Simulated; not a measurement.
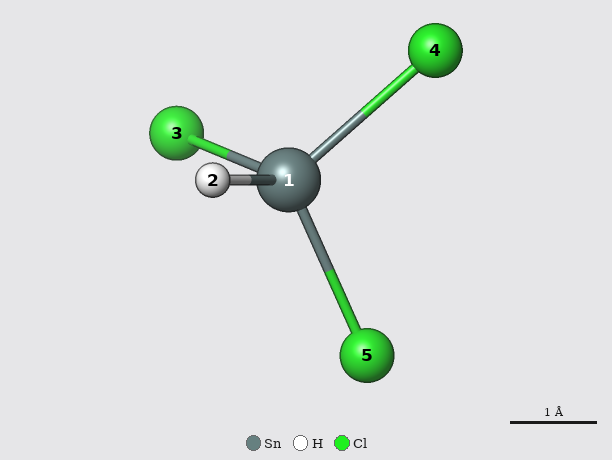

The view is orthographic, and the bar gives the scale. The computed structure is the end point of a PBE0-D4/def2-TZVP optimisation.

Reconstruct the coordinates (Å) as seen: x to the right, y up, z towards the viewer, origin at the mean of the atomic positions.

```xyz
5
Cl3HSn
Sn  -0.09   0.00   0.14
H   -0.98   0.00   1.58
Cl  -1.40   0.55  -1.66
Cl   1.64   1.52   0.22
Cl   0.83  -2.06  -0.28
```

The PBE0-D4/def2-TZVP relaxation behind this (5 atoms in its input) took 7 s on one NVIDIA H100 GPU, with 4 threads of AMD EPYC 7R13. The host and GPU were shared with other jobs. The program was a development build.
